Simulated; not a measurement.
**Na: field-gradient calculation**

- system: Na (Fd-3m, 2 atoms in the cell)
- method: DFT, PBE, all-electron PAW with datasets made for the crystal, scalar-relativistic, no spin polarisation

Its volume is 0.94 times that of the source entry. It belongs to a series of runs on one base structure; here: volume scaled by 0.9405, crystal datasets.

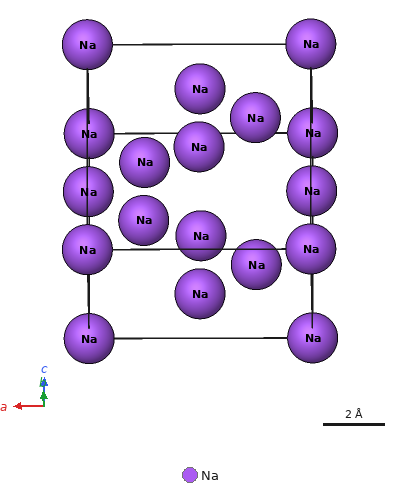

The structure as given in the input (spheres-only view of the cell 4 times as large as that of the calculation, set on its symmetry axes, seen at an oblique angle).

## Key numbers

| quantity | value |
| --- | --- |
| outcome | converged |
| space group (tolerance 0.01 Å) | Fd-3m (227) |
| electrons in bands (core shells apart) | 18 |
| free energy | −8839.4709 eV |
| Fermi energy | 0.457 eV |
| pressure | 0.20 GPa |
| field gradient V_zz (10²¹ V/m²) | zero at all sites |
| largest force (length of the vector) | under 0.001 eV/Å |
| hardware | 1 thread of Arm Neoverse V1, 112 GiB of memory available, shared host |
| wall time | 5 s |
| peak memory | 0.29 GiB |

## The input
```yaml
crystal:
  lattice:
    - [0.0, 3.7131120919, 3.7131120919]
    - [3.7131120919, 0.0, 3.7131120919]
    - [3.7131120919, 3.7131120919, 0.0]
  atoms:
    - { symbol: Na, position: [0.0, 0.0, 0.0] }
    - { symbol: Na, position: [0.25, 0.25, 0.25] }
kpoints:
  mp_grid: { grid: [10, 10, 10] }
scf:
  occupations: { method: fermi_dirac, width: 0.03 }
hamiltonian:
  xc: pbe
  pseudopotentials: { kind: all_electron, datasets: crystal }
output:
  forces: true
  stress: true
  eigenvalues: true
  efg: { contact_densities: true }
```

Command:
```bash
dft run input.yaml --threads 1 --pin off --max-ram 2048MiB --backend cpu --events-out ev --progress --plain --runs-dir out
```

## Output
```
hamiltonian.pseudopotentials.datasets: crystal makes datasets for this crystal and solves the spheres of its atoms anew in each pass: cutoff 140.0 eV, the density's 560.0 eV; recipe a068f8f0d672.33, for an error of 0.50 meV an atom under PBE, 1.0 meV for the cell; an energy difference from a run of another recipe may be off by several times the error for the cell, under r2SCAN by more, where some 0.1 meV an atom stays at smaller errors; Na in spheres of 1.376 Å, 9 of its electrons in bands
Engine: dft, aarch64-unknown-linux-gnu
Pseudopotentials: kind: all_electron
Pseudopotential: Na, paw, valence charge 9, recommended cutoff 140 eV (normal), crystal/all_electron/pbe/scalar/gaussian/Na, Koelling and Harmon's equation, gaussian nucleus
Functional definition: PBE
  parameter kappa = 0.804
  parameter beta = 0.06672455060314922
  exchange = pbe_x(kappa = kappa, mu = beta*pi^2/3)
  correlation = pbe_c(beta = beta)
Crystal: 2 atoms, lattice volume = 102.387 Å³
Basis set: ecut = 140 eV, 387 PW (Γ), exchange–correlation on 48×48×48 points (8 copies of the dense FFT grid, shifted against one another)
Bands: 13, of which v1, the nominal top of the filled ones, is band 9 counted from 1 (8 counted from 0)
Symmetry: 48 space group operations
Space group: Fd-3m (ITA 227), of the structure as read, at distance tolerance 4.7e-5 Å
k-points: 47 of 1000
Non-local potential: Na, projectors of the file, l = 0: 3, l = 1: 3
PAW form: soft (Blöchl's): semilocal exchange-correlation on the pseudo side does not see the compensation charge
PAW one-centre angular grid: Na, 110 points (default); XC on its mesh's 2019 points in the sphere
Initial density: superposition of atomic densities (neutral atoms: chi_scale 0, normalization atom)
Initial wavefunctions: pseudopotential atomic-orbital guess
Functional: x = pbe(κ = 0.804, μ = 0.2195149727645171), c = pbe(β = 0.06672455060314922)
iter 1 solved again at ethr=7.25e-5 eV; its pass at ethr=1.00e-1 eV (dr2=1.30e-2 eV) is discarded
SCF iter   1: F=—  HF=-8839.482753 eV  |F-HF|=—  |Δ(HF+E_count)|=         —  Δρ=2.22e-3  dr2=1.21e-2  ethr=7.25e-5  ⟨swp⟩=5.7  Hψ=4510  notcnv=0
preconditioner: auto → none  [insulator: Δε(μ)=0.079 eV  Ē_g=3.805 eV  σ=0.030 eV  W_gap=0.55  n_scr=14 (ndim 8)  ℏωp=5.2 eV  f_vac=0.004  D(μ)=0.94/eV (n_scr^D=0)  ε∞_Penn≈2.9]
SCF iter   2: F=—  HF=-8839.467774 eV  |F-HF|=—  |Δ(HF+E_count)|=   1.50e-2  Δρ=1.02e-3  dr2=2.85e-3  ethr=6.74e-5  ⟨swp⟩=2.1  Hψ=1226  notcnv=0
iter 3 solved again at ethr=6.30e-8 eV; its pass at ethr=1.59e-5 eV (dr2=1.13e-5 eV) is discarded
SCF iter   3: F=—  HF=-8839.471000 eV  |F-HF|=—  |Δ(HF+E_count)|=   3.23e-3  Δρ=1.40e-4  dr2=1.14e-5  ethr=6.30e-8  ⟨swp⟩=2.1  Hψ=5338  notcnv=0  defer=2
SCF iter   4: F=—  HF=-8839.470953 eV  |F-HF|=—  |Δ(HF+E_count)|=   4.64e-5  Δρ=8.27e-5  dr2=4.74e-6  ethr=6.30e-8  ⟨swp⟩=3.0  Hψ=1482  notcnv=0
SCF iter   5: F=—  HF=-8839.470978 eV  |F-HF|=—  |Δ(HF+E_count)|=   2.48e-5  Δρ=1.07e-4  dr2=1.05e-5  ethr=2.63e-8  ⟨swp⟩=3.9  Hψ=1537  notcnv=0
SCF iter   6: F=—  HF=-8839.470930 eV  |F-HF|=—  |Δ(HF+E_count)|=   4.80e-5  Δρ=2.01e-6  dr2=3.33e-9  ethr=2.63e-8  ⟨swp⟩=3.0  Hψ=1478  notcnv=0
SCF iter   7: F=-8839.470930 eV  HF=-8839.470930 eV  |F-HF|=5.78e-10  |Δ(HF+E_count)|=   4.88e-7  Δρ=6.84e-7  dr2=3.90e-10  ethr=1.85e-11  ⟨swp⟩=3.9  Hψ=1525  notcnv=0
SCF 1 converged in 7 iterations: F = -8839.470934 eV  dr2 = 3.90e-10
  Residual-converged pass: ⟨swp⟩=1.2  Hψ=621  notcnv=0  max |occ|·‖R‖ = 4.6e-6 eV (tolerance 5.3e-6 eV)  dr2=3.90e-10  dr2_onsite=4.75e-10  max |Δocc| = 4.8e-13
  greatest PAW one-centre occupation: 1.002 electrons in one spin orbital (limit 2), on the Na atom at site 0 (counted from 0), in its partial waves of l = 1
SCF converged after 7 iterations
Free energy (F): -8839.470934 eV
Harris-Foulkes:  -8839.470934 eV  (|F-HF|=5.78e-10)
Internal energy: -8839.468075 eV  (E = F + TS)
E sigma→0 (E₀):  -8839.469504 eV
Entropy (-TS):   -0.002860 eV (-1.430 meV/atom)
Past the cutoff: the bands carry plane waves up to 1.75 times it, of which those up to 1.5 times it add -0.000953 eV an atom, each by itself; the spheres take 0.001786 eV an atom off the energy for waves past 1.75 times it
By the cutoff:   a pressure is off by up to 0.011 GPa (1.2 times the spheres' own share and the shells' term, over an atom's volume, and 0.004 GPa: a bound that held against runs at twice the plane waves)
Past the cutoffs: a stress includes 0.0013 GPa for waves and charges beyond them, in addition to the slope of what the spheres take
In the spheres:  the bands' charges fall short by 9.3e-5 e at most (sound up to 1e-3)
Fermi energy:    0.456613 eV
--- Per-component energies (eV) ---
  E_band       = -512.974604
  E_kinetic    = 26.493088
  E_local      = -1911.356937  (includes V_loc(G=0)·N_el)
  E_nonlocal   = -841.806828
  E_hartree    = 853.179779
  E_xc         = -14.120426
  E_vxc        = -18.300719  (∫ρ·V_xc dr)
  E_paw        = -9626.984839  (= ΣΔE_a)
  E_vpaw       = -2995.547835  (= ΣTr[D̂ρ^β])
  E_ewald      = -846.056676
  E_smearing   = -0.002860  (= −TS)
  E_closure    = 3521.184765  (closes the sum)
  Σ components = -8839.470934   (vs F -8839.470934, Δ=0.00e0)
  The terms above E_closure are by the made datasets' own strengths, without shells solved beside the bands.
--- Forces (eV/Å), atoms counted from 1 ---
  atom   1  Na    -0.00000000    -0.00000000    -0.00000000
  atom   2  Na     0.00000000     0.00000000    -0.00000000
  max |Σ_I F_I| component: 4.63e-18 eV/Å
--- Stress (GPa, compression-positive) ---
        0.202556       0.000000       0.000000
        0.000000       0.202556      -0.000000
       -0.000000       0.000000       0.202556
  P = ⅓ Tr σ = 0.2026 GPa (2.026 kbar)
--- PAW observables at the nuclei: V_zz in 10²¹ V/m², potentials from the cell's mean, atoms counted from 1 ---
  atom   1  Na V_zz =    -0.000000   η = 0.0000   by run symmetry: forbidden
            electrostatic potential = -969.861411 V   contact ρ = 5910.530551 e/Å³
  atom   2  Na V_zz =    -0.000000   η = 0.0000   by run symmetry: forbidden
            electrostatic potential = -969.861411 V   contact ρ = 5910.530551 e/Å³
--- Band table (eV; the first three rows and the last of 47) ---
  k-point 0: bands = ["-53.0434", "-53.0340", "-24.9820", "-24.9820", "-24.9820", "-24.9413", "-24.9413", "-24.9413", "-2.2135", "5.2091", "5.2091"]
  k-point 1: bands = ["-53.0432", "-53.0342", "-24.9824", "-24.9824", "-24.9819", "-24.9415", "-24.9409", "-24.9409", "-2.1306", "4.1833", "4.9190"]
  k-point 2: bands = ["-53.0427", "-53.0347", "-24.9836", "-24.9836", "-24.9816", "-24.9421", "-24.9398", "-24.9398", "-1.8827", "2.9409", "4.6457"]
  k-point 46: bands = ["-53.0387", "-53.0387", "-24.9907", "-24.9907", "-24.9621", "-24.9621", "-24.9331", "-24.9331", "0.8365", "0.8365", "1.6189"]
```
